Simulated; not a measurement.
# GaHS: the cost of one run

Program: an electronic-structure code, Gaussian basis. Level of theory: PBE0-D4/def2-TZVP structures, single points in def2-TZVPP, no counterpoise correction. These are calculated values, not measurements.

Levels: SPW92, PBE-D4, BLYP-D4, r2SCAN-D4, B97M-V, PBE0-D4, B3LYP-D4, r2SCAN0-D4, BHLYP-D4, CAM-B3LYP-D4, wB97X-V, wB97M-V, B2PLYP, PBE-QIDH, RPA on PBE, Hartree-Fock, MP2, CCSD, CCSD(T).

Cores are frozen in the correlated methods. Filled d shells of the heavier atoms are correlated. B3LYP uses VWN-RPA correlation. B2PLYP carries no dispersion term here.

57 further runs of the same task are left out: 1 that didn't finish, 56 set aside as unsound or not needed. Runs told in other sessions of the task aren't counted.

## (1) The starting structure

The complex: 10 atoms, charge 0, spin multiplicity 1.

Atoms are counted from 1 here; the program's logs count them from 0.

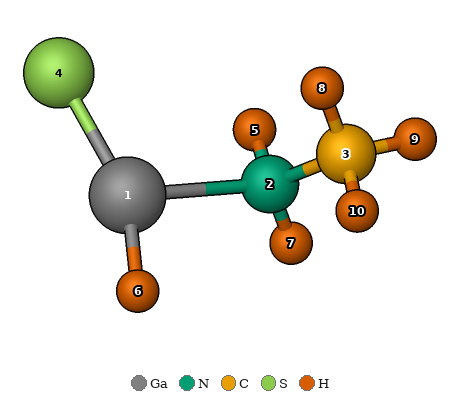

The starting geometry (gallium grey, nitrogen teal, carbon amber, sulfur green, hydrogen orange); atoms are numbered from 1 in the order of the file.

As a file:

| atom | x (Å) | y (Å) | z (Å) |
| --- | --- | --- | --- |
| Ga1 | -0.4813 | -0.6324 | 1.6667 |
| N2 | -0.3024 | 0.5720 | -0.1079 |
| C3 | 0.4540 | -0.0647 | -1.1932 |
| S4 | 0.8568 | 0.2390 | 2.9520 |
| H5 | 0.2326 | 1.3333 | 0.3056 |
| H6 | -1.5351 | -1.6805 | 1.2125 |
| H7 | -1.1779 | 0.9528 | -0.4526 |
| H8 | 1.4079 | -0.4118 | -0.7949 |
| H9 | 0.6468 | 0.6187 | -2.0230 |
| H10 | -0.1014 | -0.9262 | -1.5651 |

Its parts: GaHS holds atoms 1, 4, 6; CH5N holds atoms 2, 3, 5, 7, 8, 9, 10. Each part counts its atoms afresh in its own runs.

## (2) Relaxing GaHS alone

Input file relax-a/in.yaml:

```yaml
crystal:
  periodic: [false, false, false]
  atoms:
    - {symbol: Ga, position_ang: [-0.481270, -0.632398, 1.666678]}
    - {symbol: S, position_ang: [0.856814, 0.239009, 2.952024]}
    - {symbol: H, position_ang: [-1.535077, -1.680477, 1.212481]}
basis:
  gaussian: {orbitals: def2-TZVP}
hamiltonian: {xc: pbe0, dispersion: d4}
relax: {f_tol: 0.005, max_steps: 200}
```

Run with:

```bash
> dft run in.yaml --threads 4 --pin off --events-out ev --progress --plain --max-ram 9574MiB
```

**Question.** How long does this run take on 4 threads of Arm Neoverse V1, shared host?

About 3.6 s.
